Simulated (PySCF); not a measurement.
# CH₄O₂: single-point calculation

- system: CH₄O₂, multiplicity 3
- method: wB97X/def2-TZVP, UKS (PySCF 2.14.0)

The geometry is that of the parent species in another charge or spin state. The geometry comes from this level: PBE0-D4/def2-TZVP.

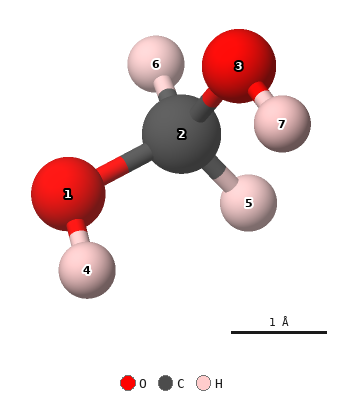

The structure as given in the input (ball-and-stick view, seen at an oblique angle; atoms are numbered from 1 in the order of the input).

The input (job.py):
```python
from pyscf import gto, dft

system = gto.Mole()
system.atom = '''
O   -1.179670  -0.442480  -0.114040
C   -0.056830   0.262760   0.326010
O    1.123360  -0.484850   0.321120
H   -1.170080  -0.494150  -1.073060
H    0.069750   1.188620  -0.253590
H   -0.249370   0.512030   1.369080
H    1.462850  -0.541920  -0.575520
'''
system.basis = 'def2-tzvp'
system.charge = 0
system.spin = 2
system.max_memory = 1860
system.verbose = 3
system.build()

myscf = dft.UKS(system, xc='wb97x')
myscf.conv_tol = 1e-10
myscf.grids.level = 5
myscf.kernel()
if not myscf.converged:
    myscf = myscf.newton().run(myscf.mo_coeff, myscf.mo_occ)

energy = myscf.e_tot
print(f'total energy: {energy:.8f} hartree')
```

Hardware: 1 thread of Arm Neoverse V2, 24 GiB of memory available, shared host.

Run as:
```bash
OMP_NUM_THREADS=1 python job.py
```

What the program printed:
```
WARN: HOMO 0.044358217544552 >= LUMO -0.36799949114668

WARN: HOMO -0.128163551469612 >= LUMO -0.217961359242697

WARN: HOMO -0.127922820410301 >= LUMO -0.235090241748019

WARN: HOMO -0.125876107497785 >= LUMO -0.211791926630301

WARN: HOMO -0.127956763716433 >= LUMO -0.211111393917843

WARN: HOMO -0.127554514443155 >= LUMO -0.206207438634394

WARN: HOMO -0.127889215400693 >= LUMO -0.204574208624813

WARN: HOMO -0.128188175566894 >= LUMO -0.20491739450063

WARN: HOMO -0.12820143958346 >= LUMO -0.206222714342911

WARN: HOMO -0.128275144326238 >= LUMO -0.205754119959394

WARN: HOMO -0.128257029432305 >= LUMO -0.20588965059672

WARN: HOMO -0.128240010097866 >= LUMO -0.20608988295951

WARN: HOMO -0.128247730801689 >= LUMO -0.205800149543816

WARN: HOMO -0.128251803967988 >= LUMO -0.205885908219219

WARN: HOMO -0.128246884891844 >= LUMO -0.205887854060659

WARN: HOMO -0.128246906452844 >= LUMO -0.205893641169009

WARN: HOMO -0.128246802982993 >= LUMO -0.205896346218303

WARN: HOMO -0.12824632142015 >= LUMO -0.205890903725152

WARN: HOMO -0.128245755395863 >= LUMO -0.205896009391314

WARN: HOMO -0.128244702725162 >= LUMO -0.205895529660935

WARN: HOMO -0.128246278104449 >= LUMO -0.205898335816844

WARN: HOMO -0.128245993515332 >= LUMO -0.205896361442026

WARN: HOMO -0.128246127796537 >= LUMO -0.205896529298439

WARN: HOMO -0.128246099304654 >= LUMO -0.205896526920068

converged SCF energy = -190.686939320054  <S^2> = 2.0092877  2S+1 = 3.0061854
total energy: -190.68693932 hartree
```

Key numbers:

| quantity | value |
| --- | --- |
| outcome | converged |
| total energy | −190.686939 hartree |
| basis functions | 117 |
| ⟨S²⟩ | 2.009 |
| dipole moment | 2.36 D |
| wall time | 84 s |
| peak memory | 0.65 GiB |
